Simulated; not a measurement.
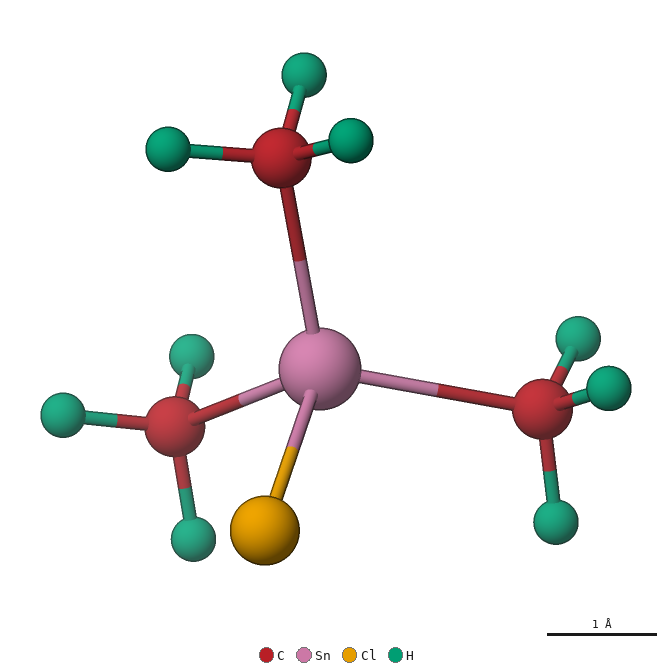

(Drawn from a calculation with the program.)

Ball-and-stick drawing of a structure. Every bond is drawn as one stick, whatever its order.

State: charge +1, doublet. Geometry: the geometry of the neutral molecule.

Description:

It has 14 atoms: 3 carbon, 9 hydrogen, 1 chlorine and 1 tin (C₃H₉ClSn⁺). It is an open-shell species. Coordination: 3 C tetrahedral; 1 Sn tetrahedral.

Run time: the PBE-D4/def2-TZVPP run behind this (14 atoms in its input) took 23 s of wall time on one NVIDIA H100 GPU, with 2 threads of AMD EPYC 7R13. The host and GPU were shared, so the time is rough. The program was a development build.
